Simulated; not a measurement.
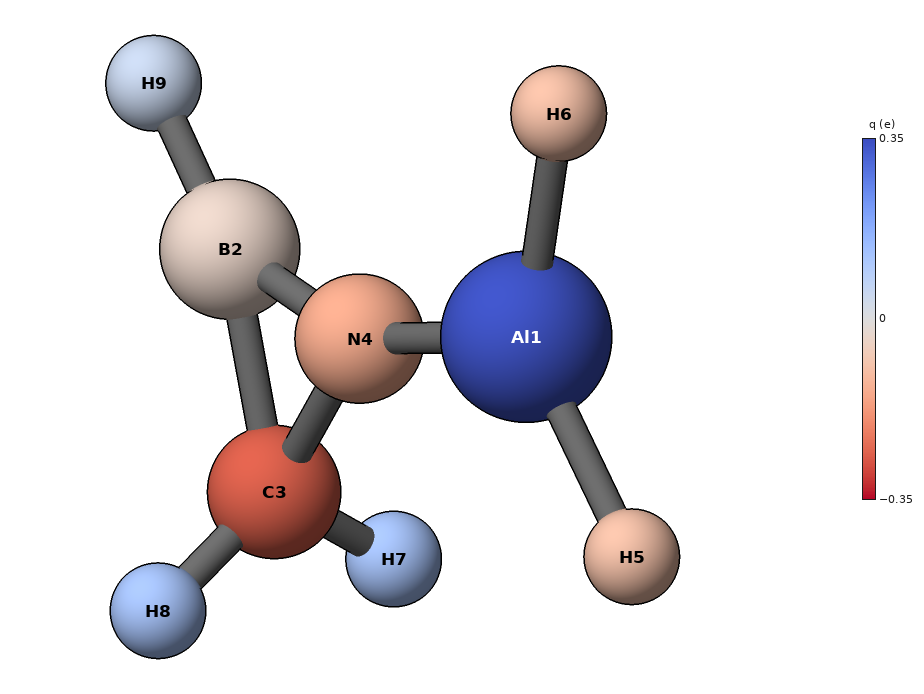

Atoms are coloured by their Mulliken charges. Computed geometry: PBE0-D4/def2-TZVP optimisation. No frequency run is at hand to confirm it as a minimum. Method: RKS PBE0-D4/def2-TZVP.

Give the Mulliken charges atom by atom.

```tsv
atom	value (e)
Al1	0.33
B2	−0.04
C3	−0.26
N4	−0.14
H5	−0.09
H6	−0.09
H7	0.12
H8	0.12
H9	0.05
```

Mulliken values depend strongly on the basis set and can even reverse the polarity of a bond.

A run of the PBE0-D4/def2-TZVP calculation behind this (9 atoms in its input) took 37 s (wall time) on 2 threads of Intel Xeon Platinum 8259CL. The host was shared, and the program was a development build.
